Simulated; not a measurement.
**Geometry relaxation of C2HF2Ge (charge +1)**

The run: geometry relaxation of C2HF2Ge, charge +1. Method and program: HF/STO-3G, UHF.

The geometry was optimised with HF/STO-3G. Figures and captions count atoms from 1; the log counts them from 0 in places.

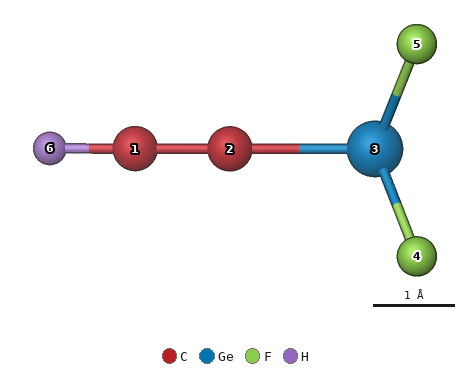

**Figure 1.** The structure as given in the input (ball-and-stick view, seen at a tilt; atoms are numbered from 1 in the order of the input). Sticks mark near contacts. Bond lengths as drawn: C–C 1.18 Å, C–Ge 1.80 Å, C–H 1.07 Å and F–Ge 1.68 Å.

**Input**
```yaml
crystal:
  periodic: [false, false, false]
  atoms:
    - symbol: C
      position_ang: [-0.181309, 0.499174, 1.635405]
    - symbol: C
      position_ang: [-0.167322, 0.215867, 0.485405]
    - symbol: Ge
      position_ang: [-0.288265, -0.129315, -1.276406]
    - symbol: F
      position_ang: [-0.249702, -1.795026, -1.520274]
    - symbol: F
      position_ang: [1.116563, 0.394402, -2.043041]
    - symbol: H
      position_ang: [-0.187965, 0.750997, 2.672709]
basis:
  gaussian:
    orbitals: STO-3G
total_charge: 1
magnetization:
  spin_polarized: true
hamiltonian:
  xc: hf
relax: {}
```

Launch command:
```bash
dft run run.yaml --threads 1 --pin off --max-ram 3480MiB --events-out events.jsonl --progress --plain --runs-dir runs
```

**Output**
```
The last accepted step is kept in runs//last_step.txt (removed where the run ends without a failure and the disk answers)
Functional definition: HF
  name "HF"
  exchange = exact_x
  correlation = 0
504 factors; integrals over basis functions are off by at most 1.7e-5 eV
mean field evaluation 1: about -63204.0208 eV, gradient 2.2e1 eV
mean field evaluation 2: about -63204.0411 eV, gradient 2.2e1 eV
mean field evaluation 4: about -63209.4336 eV, gradient 1.9e0 eV
mean field evaluation 8: about -63209.4955 eV, gradient 9.3e-4 eV
mean field evaluation 16: about -63209.4915 eV, gradient 4.3e-2 eV
mean field evaluation 32: about -63209.4913 eV, gradient 1.1e-6 eV
mean field evaluation 64: about -63209.4918 eV, gradient 4.6e-2 eV
mean field evaluation 96: about -63209.4864 eV, gradient 2.1e-1 eV
mean field evaluation 128: about -63209.3134 eV, gradient 1.2e0 eV
mean field -63209.49134750 eV, -2322.9059620887 hartree, gradient 5.7e-7 eV, S^2 0.023391; 3 other end points of the search recorded, 0 dependent functions left out
the calculation of the forces begins
reference -63209.49134750 eV, -2322.9059620887 hartree; 31, 31 occupied and 8, 8 virtual orbitals, 504 factors
relax step   1: F+E_penalty+E_count = -63209.49134750 eV  Δ(F+E_penalty+E_count) = +0.000e0 eV  max|allowed force component| = 4.403e0 eV/Å  Δτ_max = 0.0000 Å  (306 SCF iters, accepted)
these checks for a lower state are left out or cut short: starts, cluster_reference, orbital_swaps, neighbouring_geometries, increment
504 factors; integrals over basis functions are off by at most 1.8e-5 eV
mean field evaluation 160: about -63210.3715 eV, gradient 6.5e-5 eV
mean field -63210.37148922 eV, -2322.9383067002 hartree, gradient 1.4e-6 eV, S^2 0.000000; 0 other end points of the search recorded, 0 dependent functions left out
the calculation of the forces begins
reference -63210.37148922 eV, -2322.9383067002 hartree; 31, 31 occupied and 8, 8 virtual orbitals, 504 factors
relax step   2: F+E_penalty+E_count = -63210.37148922 eV  Δ(F+E_penalty+E_count) = -8.801e-1 eV  max|allowed force component| = 2.851e0 eV/Å  Δτ_max = 0.1947 Å  (110 SCF iters, accepted)
these checks for a lower state are left out or cut short: starts, cluster_reference, orbital_swaps, neighbouring_geometries, increment
504 factors; integrals over basis functions are off by at most 1.8e-5 eV
mean field -63210.82952896 eV, -2322.9551393503 hartree, gradient 1.5e-5 eV, S^2 0.158425; 1 other end points of the search recorded, 0 dependent functions left out
the calculation of the forces begins
reference -63210.82952896 eV, -2322.9551393503 hartree; 31, 31 occupied and 8, 8 virtual orbitals, 504 factors
relax step   3: F+E_penalty+E_count = -63210.82952896 eV  Δ(F+E_penalty+E_count) = -4.580e-1 eV  max|allowed force component| = 2.374e0 eV/Å  Δτ_max = 0.1999 Å  (84 SCF iters, accepted)
these checks for a lower state are left out or cut short: starts, cluster_reference, orbital_swaps, neighbouring_geometries, increment
504 factors; integrals over basis functions are off by at most 1.8e-5 eV
mean field evaluation 192: about -63210.9360 eV, gradient 1.3e-2 eV
mean field -63210.93601931 eV, -2322.9590527984 hartree, gradient 4.4e-7 eV, S^2 0.000000; 0 other end points of the search recorded, 0 dependent functions left out
the calculation of the forces begins
reference -63210.93601931 eV, -2322.9590527984 hartree; 31, 31 occupied and 8, 8 virtual orbitals, 504 factors
relax step   4: F+E_penalty+E_count = -63210.93601931 eV  Δ(F+E_penalty+E_count) = -1.065e-1 eV  max|allowed force component| = 7.495e-1 eV/Å  Δτ_max = 0.0973 Å  (132 SCF iters, accepted)
these checks for a lower state are left out or cut short: starts, cluster_reference, orbital_swaps, neighbouring_geometries, increment
504 factors; integrals over basis functions are off by at most 1.9e-5 eV
mean field evaluation 224: about -63210.9453 eV, gradient 2.5e-5 eV
mean field -63210.94532651 eV, -2322.9593948316 hartree, gradient 8.7e-6 eV, S^2 0.000000; 0 other end points of the search recorded, 0 dependent functions left out
the calculation of the forces begins
reference -63210.94532651 eV, -2322.9593948316 hartree; 31, 31 occupied and 8, 8 virtual orbitals, 504 factors
relax step   5: F+E_penalty+E_count = -63210.94532651 eV  Δ(F+E_penalty+E_count) = -9.307e-3 eV  max|allowed force component| = 5.230e-1 eV/Å  Δτ_max = 0.0123 Å  (38 SCF iters, accepted)
these checks for a lower state are left out or cut short: starts, cluster_reference, orbital_swaps, neighbouring_geometries, increment
504 factors; integrals over basis functions are off by at most 1.9e-5 eV
mean field -63210.95655613 eV, -2322.9598075125 hartree, gradient 9.2e-6 eV, S^2 0.000000; 0 other end points of the search recorded, 0 dependent functions left out
the calculation of the forces begins
reference -63210.95655613 eV, -2322.9598075125 hartree; 31, 31 occupied and 8, 8 virtual orbitals, 504 factors
relax step   6: F+E_penalty+E_count = -63210.95655613 eV  Δ(F+E_penalty+E_count) = -1.123e-2 eV  max|allowed force component| = 2.358e-1 eV/Å  Δτ_max = 0.0300 Å  (36 SCF iters, accepted)
these checks for a lower state are left out or cut short: starts, cluster_reference, orbital_swaps, neighbouring_geometries, increment
504 factors; integrals over basis functions are off by at most 1.9e-5 eV
mean field -63210.95740790 eV, -2322.9598388147 hartree, gradient 8.2e-6 eV, S^2 0.000000; 0 other end points of the search recorded, 0 dependent functions left out
the calculation of the forces begins
reference -63210.95740790 eV, -2322.9598388147 hartree; 31, 31 occupied and 8, 8 virtual orbitals, 504 factors
relax step   7: F+E_penalty+E_count = -63210.95740790 eV  Δ(F+E_penalty+E_count) = -8.518e-4 eV  max|allowed force component| = 4.557e-1 eV/Å  Δτ_max = 0.0101 Å  (38 SCF iters, accepted)
these checks for a lower state are left out or cut short: starts, cluster_reference, orbital_swaps, neighbouring_geometries, increment
504 factors; integrals over basis functions are off by at most 1.9e-5 eV
mean field evaluation 256: about -63210.9604 eV, gradient 9.7e-6 eV
mean field -63210.96044687 eV, -2322.9599504946 hartree, gradient 9.7e-6 eV, S^2 0.000000; 0 other end points of the search recorded, 0 dependent functions left out
the calculation of the forces begins
reference -63210.96044687 eV, -2322.9599504946 hartree; 31, 31 occupied and 8, 8 virtual orbitals, 504 factors
relax step   8: F+E_penalty+E_count = -63210.96044687 eV  Δ(F+E_penalty+E_count) = -3.039e-3 eV  max|allowed force component| = 1.350e-1 eV/Å  Δτ_max = 0.0285 Å  (36 SCF iters, accepted)
these checks for a lower state are left out or cut short: starts, cluster_reference, orbital_swaps, neighbouring_geometries, increment
504 factors; integrals over basis functions are off by at most 1.9e-5 eV
mean field -63210.96075461 eV, -2322.9599618040 hartree, gradient 8.2e-6 eV, S^2 0.000000; 0 other end points of the search recorded, 0 dependent functions left out
the calculation of the forces begins
reference -63210.96075461 eV, -2322.9599618040 hartree; 31, 31 occupied and 8, 8 virtual orbitals, 504 factors
relax step   9: F+E_penalty+E_count = -63210.96075461 eV  Δ(F+E_penalty+E_count) = -3.077e-4 eV  max|allowed force component| = 5.053e-2 eV/Å  Δτ_max = 0.0116 Å  (38 SCF iters, accepted)
these checks for a lower state are left out or cut short: starts, cluster_reference, orbital_swaps, neighbouring_geometries, increment
504 factors; integrals over basis functions are off by at most 1.9e-5 eV
mean field -63210.96077458 eV, -2322.9599625377 hartree, gradient 8.2e-6 eV, S^2 0.000000; 0 other end points of the search recorded, 0 dependent functions left out
the calculation of the forces begins
reference -63210.96077458 eV, -2322.9599625377 hartree; 31, 31 occupied and 8, 8 virtual orbitals, 504 factors
relax step  10: F+E_penalty+E_count = -63210.96077458 eV  Δ(F+E_penalty+E_count) = -1.997e-5 eV  max|allowed force component| = 8.232e-4 eV/Å  Δτ_max = 0.0010 Å  (39 SCF iters, accepted)
504 factors; integrals over basis functions are off by at most 1.9e-5 eV
mean field evaluation 288: about -63206.8989 eV, gradient 2.1e1 eV
mean field evaluation 320: about -63200.5033 eV, gradient 2.2e1 eV
```

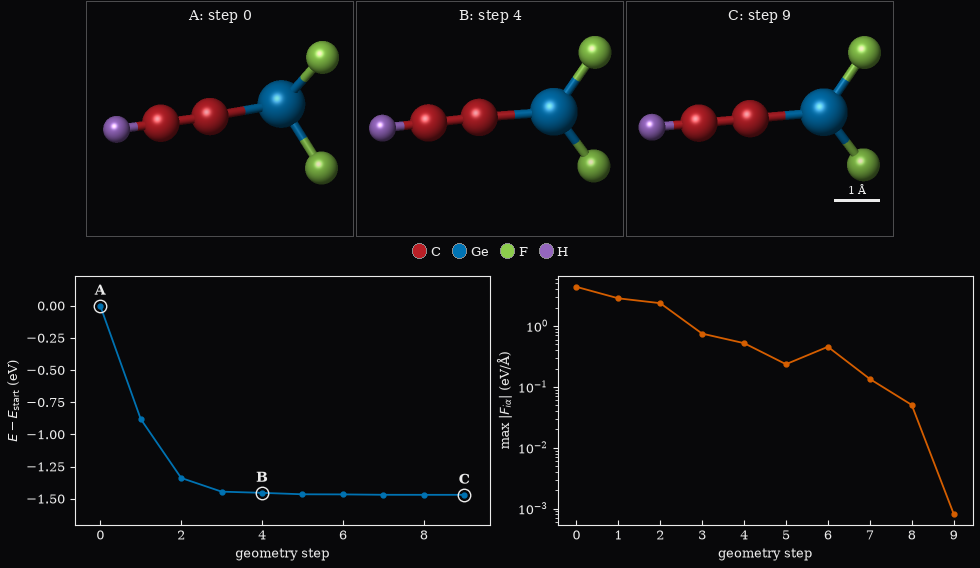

**Figure 2.** Frames of the relaxation (ball-and-stick view, seen at a tilt) above the curves, on which the letters mark them (the first geometry is step 0 here and step 1 in the log).

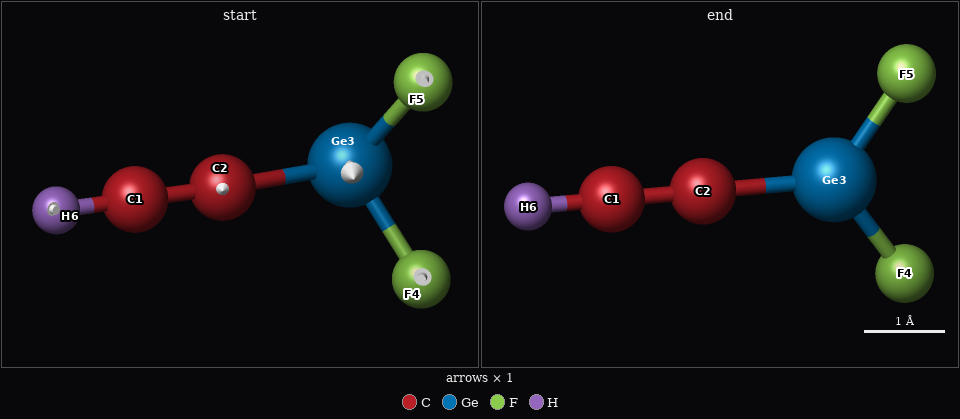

**Figure 3.** Before (left) and after (right) the relaxation, at one scale (ball-and-stick view, seen at a tilt). The white arrows give the displacements, at true length. Over 9 geometry steps the energy falls by 1.469 eV. The largest force component goes from 4.4 to 0.00082 eV/Å. The largest move after the best rigid fit is that of Ge3, 0.52 Å. Largest moves by element: Ge 0.52 Å, F 0.26 Å, H 0.17 Å, C 0.13 Å. Among the contacts that change: C2–Ge3 1.799 → 1.702 Å, Ge3–F4 1.684 → 1.627 Å, C1–H6 1.067 → 1.083 Å. Among the angles that change: C2–Ge3–F4 109.3° → 124.8°, F4–Ge3–F5 102.9° → 110.5°, C1–C2–Ge3 174.7° → 180.0°. (Atoms are counted from 1 in the order of the input.)

```
mean field -63210.96077458 eV, -2322.9599625377 hartree, gradient 8.2e-6 eV, S^2 0.000000; 1 other end points of the search recorded, 0 dependent functions left out
the calculation of the forces begins
reference -63210.96077458 eV, -2322.9599625377 hartree; 31, 31 occupied and 8, 8 virtual orbitals, 504 factors
Total energy: -63210.96077458 eV, -2322.9599625377 hartree
Atom 0 at    -0.200780     0.519189     1.668339 Å, force    -0.000823     0.000593     0.000334 eV/Å
Atom 1 at    -0.061753     0.164508     0.546212 Å, force     0.000576    -0.000497    -0.000575 eV/Å
Atom 2 at     0.138150    -0.345115    -1.065746 Å, force     0.000152    -0.000287    -0.000802 eV/Å
Atom 3 at    -0.446396    -1.734438    -1.679172 Å, force    -0.000186    -0.000064     0.000273 eV/Å
Atom 4 at     0.940762     0.488475    -2.209925 Å, force     0.000026     0.000275     0.000192 eV/Å
Atom 5 at    -0.327983     0.843480     2.694090 Å, force     0.000255    -0.000021     0.000578 eV/Å
Dipole moment:    -0.071034     0.181080     0.572751 e Å
```

**Trajectory as extended XYZ (Å, eV, eV/Å), 10 frames, from step=1 to step=10**
```
6
Properties=species:S:1:pos:R:3:forces:R:3 step=1 energy=-63209.49135
C    -0.1813    0.4992    1.6354    0.0674  -0.1028  -0.2546
C    -0.1673    0.2159    0.4854   -1.6697   0.6013  -1.8456
Ge   -0.2883   -0.1293   -1.2764    4.4027  -2.2009   2.2891
F    -0.2497   -1.7950   -1.5203   -1.0985   1.3859  -0.5686
F     1.1166    0.3944   -2.0430   -1.8200   0.2297  -0.2925
H    -0.1880    0.7510    2.6727    0.1181   0.0868   0.6722
6
Properties=species:S:1:pos:R:3:forces:R:3 step=2 energy=-63210.37149
C    -0.2089    0.5238    1.6666    0.1309  -0.1233  -0.1742
C    -0.1786    0.2311    0.5196   -0.8325   0.1806  -1.4196
Ge   -0.1323   -0.2056   -1.1882    2.8510  -1.6109   0.7045
F    -0.3224   -1.8262   -1.6082   -0.4266   1.7644   0.0554
F     1.0918    0.4400   -2.1493   -1.7079  -0.2888   0.5456
H    -0.2076    0.7730    2.7133   -0.0149   0.0781   0.2883
6
Properties=species:S:1:pos:R:3:forces:R:3 step=3 energy=-63210.82953
C    -0.2080    0.5273    1.6835    0.0078  -0.5716  -2.3739
C    -0.1576    0.2154    0.5091   -0.1469   0.5522   1.9286
Ge    0.0366   -0.2983   -1.1349    0.5850  -0.1519   0.8928
F    -0.3926   -1.7878   -1.6496   -0.1158   0.3156  -0.1329
F     1.0177    0.4722   -2.1893   -0.3531  -0.0647  -0.0421
H    -0.2541    0.8072    2.7351    0.0230  -0.0795  -0.2726
6
Properties=species:S:1:pos:R:3:forces:R:3 step=4 energy=-63210.93602
C    -0.2153    0.5287    1.6704    0.0077  -0.1837  -0.7495
C    -0.1410    0.2090    0.5255    0.1781  -0.0140   0.4066
Ge    0.1142   -0.3359   -1.0898   -0.0441   0.0824   0.2299
F    -0.4277   -1.7694   -1.6645    0.1256   0.3349   0.0425
F     0.9826    0.4906   -2.2040   -0.2222  -0.2226   0.1756
H    -0.2708    0.8130    2.7161   -0.0450   0.0030  -0.1051
6
Properties=species:S:1:pos:R:3:forces:R:3 step=5 energy=-63210.94533
C    -0.2132    0.5271    1.6688    0.0003  -0.1251  -0.5230
C    -0.1305    0.2029    0.5272    0.1311   0.0152   0.4064
Ge    0.1156   -0.3345   -1.0800    0.0069  -0.0181  -0.0575
F    -0.4274   -1.7622   -1.6691    0.1107   0.3253   0.0815
F     0.9756    0.4860   -2.2059   -0.2128  -0.1931   0.2052
H    -0.2780    0.8168    2.7129   -0.0363  -0.0043  -0.1126
6
Properties=species:S:1:pos:R:3:forces:R:3 step=6 energy=-63210.95656
C    -0.2090    0.5240    1.6670   -0.0096  -0.0060  -0.0501
C    -0.1052    0.1888    0.5347    0.0883  -0.0650  -0.0415
Ge    0.1223   -0.3376   -1.0755   -0.0274   0.0734   0.2358
F    -0.4293   -1.7445   -1.6729   -0.0380  -0.0485  -0.0432
F     0.9586    0.4796   -2.2039    0.0155   0.0371  -0.0636
H    -0.2955    0.8257    2.7044   -0.0288   0.0090  -0.0374
6
Properties=species:S:1:pos:R:3:forces:R:3 step=7 energy=-63210.95741
C    -0.2076    0.5235    1.6687    0.0329  -0.1294  -0.4557
C    -0.0966    0.1841    0.5371    0.0500   0.0071   0.1605
Ge    0.1253   -0.3389   -1.0730   -0.0201   0.0562   0.1830
F    -0.4327   -1.7423   -1.6737   -0.0321  -0.0419  -0.0360
F     0.9550    0.4815   -2.2046    0.0139   0.0318  -0.0536
H    -0.3014    0.8282    2.6993   -0.0447   0.0761   0.2018
6
Properties=species:S:1:pos:R:3:forces:R:3 step=8 energy=-63210.96045
C    -0.2026    0.5203    1.6681   -0.0149   0.0299   0.0865
C    -0.0725    0.1707    0.5443    0.0295  -0.0506  -0.1350
Ge    0.1327   -0.3420   -1.0670    0.0145  -0.0082   0.0035
F    -0.4411   -1.7368   -1.6786   -0.0079   0.0104   0.0065
F     0.9454    0.4850   -2.2091   -0.0113   0.0050   0.0078
H    -0.3198    0.8389    2.6960   -0.0098   0.0135   0.0308
6
Properties=species:S:1:pos:R:3:forces:R:3 step=9 energy=-63210.96076
C    -0.2010    0.5193    1.6683    0.0022  -0.0064  -0.0211
C    -0.0626    0.1649    0.5457   -0.0047   0.0150   0.0505
Ge    0.1378   -0.3448   -1.0654    0.0021  -0.0046  -0.0139
F    -0.4457   -1.7342   -1.6796   -0.0036  -0.0044   0.0017
F     0.9408    0.4876   -2.2100    0.0025   0.0053  -0.0007
H    -0.3274    0.8433    2.6947    0.0014  -0.0048  -0.0165
6
Properties=species:S:1:pos:R:3:forces:R:3 step=10 energy=-63210.96077
C    -0.2008    0.5192    1.6683   -0.0008   0.0006   0.0003
C    -0.0618    0.1645    0.5462    0.0006  -0.0005  -0.0006
Ge    0.1381   -0.3451   -1.0657    0.0002  -0.0003  -0.0008
F    -0.4464   -1.7344   -1.6792   -0.0002  -0.0001   0.0003
F     0.9408    0.4885   -2.2099    0.0000   0.0003   0.0002
H    -0.3280    0.8435    2.6941    0.0003   0.0000   0.0006
```

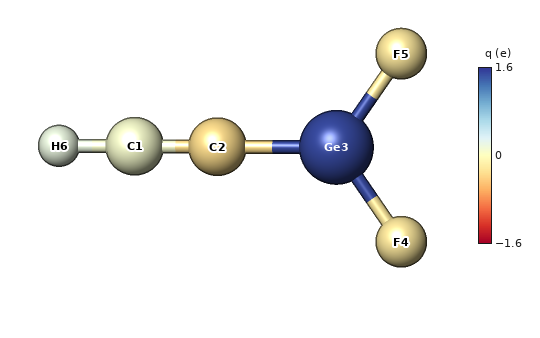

**Figure 4.** Mulliken charges, as the colour of each atom (ball-and-stick view, seen on its broad side; atoms are numbered from 1 in the order of the input; Mulliken charges depend strongly on the basis). By element: C −0.33 to +0.09, Ge +1.49, F −0.22 and H +0.19 e.

**Summary**

| quantity | value |
| --- | --- |
| outcome | converged |
| total energy | −2322.959963 hartree |
| basis functions | 39 |
| largest force | 0.001 eV/Å |
| SCF solution under orbital rotations | stable |
| hardware | 1 thread of Arm Neoverse V2, 24 GiB of memory available, shared host |
| wall time | 17 s |
| peak memory | 0.12 GiB |
